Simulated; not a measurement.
A series of calculations on SiNH7

### Relaxation

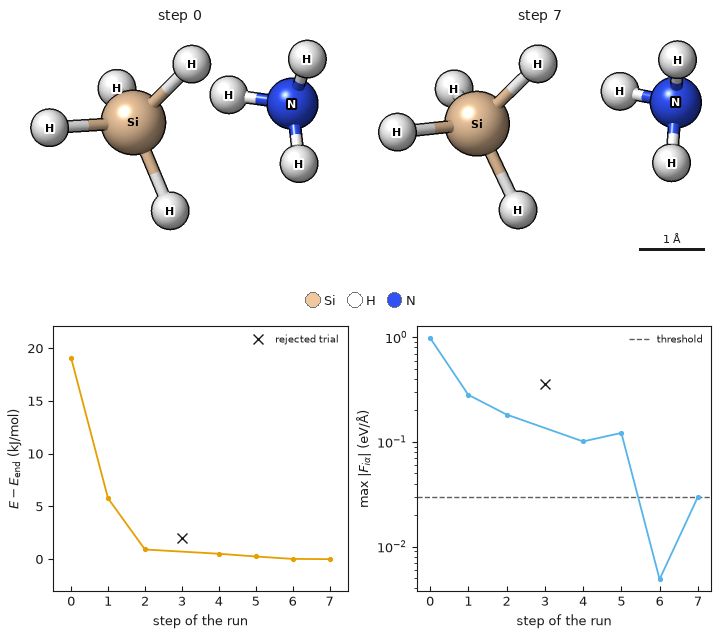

First and last geometry of a relaxation of SiNH₇, with the history of the run. The picture is a ball-and-stick view, seen at a tilt.

The run was meant to prepare an end point of a later path (reaction) calculation, from a guessed geometry; whether the relaxed structure still is that end point isn't judged here.

These are results of RKS B3LYP-D4/def2-mTZVP, not measurements.

Input file:
```yaml
crystal:
  periodic: [false, false, false]
  atoms:
    - { symbol: Si, position_ang: [0.212721, 0.025259, -0.040795] }
    - { symbol: H, position_ang: [0.261666, -0.147822, 1.415793] }
    - { symbol: H, position_ang: [1.603386, 0.050827, -0.560544] }
    - { symbol: H, position_ang: [-0.439809, 1.305762, -0.388344] }
    - { symbol: H, position_ang: [-0.495392, -1.114018, -0.664647] }
    - { symbol: "N", position_ang: [-2.488161, -0.069821, 1.344997] }
    - { symbol: H, position_ang: [-2.605882, -0.691072, 0.554336] }
    - { symbol: H, position_ang: [-2.512811, 0.887768, 1.016568] }
    - { symbol: H, position_ang: [-1.568418, -0.246885, 1.777937] }
basis:
  gaussian: { orbitals: def2-mTZVP }
hamiltonian:
  xc: b3lyp
  dispersion: d4
relax:
  f_tol: 0.03
  max_steps: 50
```

Command:
```bash
dft run input.yaml --threads 1 --pin off --max-ram 2048MiB --backend cpu --events-out ev --progress --plain --runs-dir out
```

What do the curves and the structures tell?

Answer. It converged. H9 moves most after the best rigid fit: 0.62 Å. By element the largest moves are H 0.62 Å, N 0.39 Å, Si 0.30 Å. Some distances before and after: N6–H9 1.032 → 1.017 Å, Si1–H2 1.468 → 1.482 Å. After 6 accepted moves (7 points after the start) the energy has fallen by 19.1 kJ/mol. Largest force component: 0.99 eV/Å at the start, 0.03 eV/Å at the end. The line search rejected the trial step at point 3 of the run, counted from 0.

### Relaxation

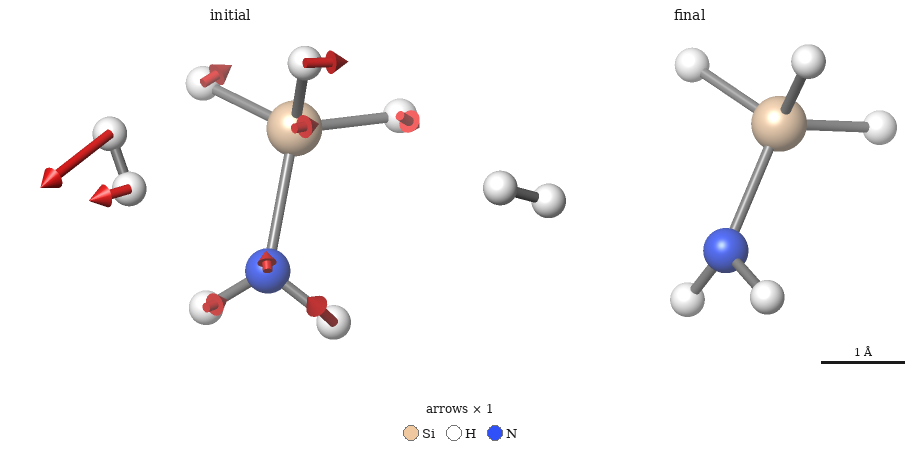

The structure of SiNH7 before (left) and after (right) a relaxation, at one scale. The red arrows give the displacements, at their true length.

The picture is a ball-and-stick view, seen at a tilt.

The run was meant to prepare an end point of a later path (reaction) calculation, from a guessed geometry; whether the relaxed structure still is that end point isn't judged here.

Theory: RKS B3LYP-D4/def2-mTZVP.

Input file:
```yaml
crystal:
  periodic: [false, false, false]
  atoms:
    - { symbol: Si, position_ang: [-0.515909, -0.116171, -0.306044] }
    - { symbol: H, position_ang: [0.214494, 0.739829, 2.116285] }
    - { symbol: H, position_ang: [0.658949, -0.85109, 0.212505] }
    - { symbol: H, position_ang: [-0.191834, 1.32447, -0.402788] }
    - { symbol: H, position_ang: [-0.793487, -0.643396, -1.668735] }
    - { symbol: "N", position_ang: [-1.941108, -0.327136, 0.751621] }
    - { symbol: H, position_ang: [-2.592628, -1.06301, 0.509999] }
    - { symbol: H, position_ang: [-2.461048, 0.504833, 0.999834] }
    - { symbol: H, position_ang: [-0.410129, 0.431671, 2.242625] }
basis:
  gaussian: { orbitals: def2-mTZVP }
hamiltonian:
  xc: b3lyp
  dispersion: d4
relax:
  f_tol: 0.03
  max_steps: 50
```

Run as
```bash
dft run input.yaml --threads 1 --pin off --max-ram 2048MiB --backend cpu --events-out ev --progress --plain --runs-dir out
```

Describe what moved and what it gained.

Answer. The largest move after the best rigid fit is that of H2, 1.31 Å. By element the largest moves are H 1.31 Å, Si 0.40 Å, N 0.28 Å. Near-neighbour distances that change, for instance: Si1–N6 1.787 → 1.734 Å, H2–H9 0.708 → 0.745 Å. Bond angles that change, for instance: H5–Si1–N6 110.6° → 116.0°, H3–Si1–N6 111.5° → 107.8°, Si1–N6–H7 117.2° → 119.8°. Among other motions, groups turn about Si1–N6 by about 40°. After 16 accepted moves (18 points after the start) the energy has fallen by 0.258 eV. Largest force component: 1.3 eV/Å at the start, 0.02 eV/Å at the end. The line search rejected the trial steps at points 6, 9 of the run, counted from 0. The forces were under the threshold at step 10 (counted from 0), but the run went on from there.

Limits of the set-up: the start holds two separate molecules, 2.3 Å apart at their closest, whose relative position is a soft coordinate.

### Path

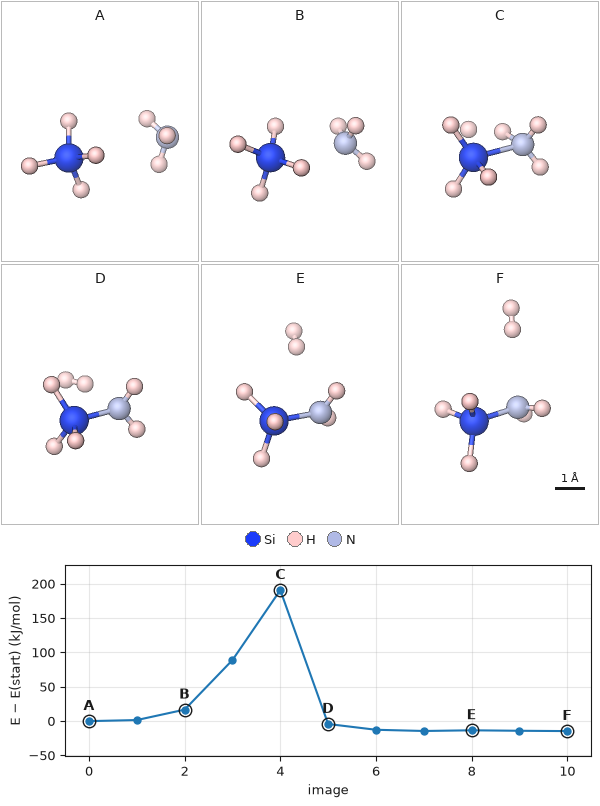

NEB run on SiNH7, made up at the start of SiH4 and NH$_{3}$. Images are numbered from 0 (start) to 10 (end). Frames A to F are images 0, 2, 4, 5, 8, 10. A ball-and-stick model, seen at a tilt.

All numbers below come from RKS B3LYP-D4/def2-mTZVP. Settings: 9 movable images; climbing image; force threshold 0.03 eV/Å; iteration limit 60; starting path through a guess of the saddle point.

**Describe the mechanism and the energy profile.**

The path has more than one stage, and so few images may leave a stage unresolved. Breaking: H–N (1.02 → 2.72 Å), H–Si (1.48 → 4.26 Å). Forming: H–H (2.86 → 0.75 Å), N–Si (3.73 → 1.73 Å). Forward barrier 190.9 kJ/mol, backward barrier 205.4 kJ/mol, with image 4 at the top; the reaction energy is −14.5 kJ/mol. The band converged in 33 iterations. The largest component of the band force went from 19 to 0.015 eV/Å. The climbing image converged on the top of the path. Its vibrational analysis gives one imaginary mode (1404i cm⁻¹), as a transition state must have.

Limits of the set-up: the start holds two separate molecules, 2.9 Å apart at their closest, whose relative position is a soft coordinate.

Wall-clock times: B3LYP-D4/def2-mTZVP relaxation (2 runs, 9 atoms), 18 to 40 s each; B3LYP-D4/def2-mTZVP vibrational analysis, 86 s; B3LYP-D4/def2-mTZVP path search (9 atoms), 10 min. They ran on one thread of Intel Xeon Platinum 8175M (Skylake/Cascade Lake). Each time covers all that its run computed. The hosts were shared, so the times are rough. The program was a development build.
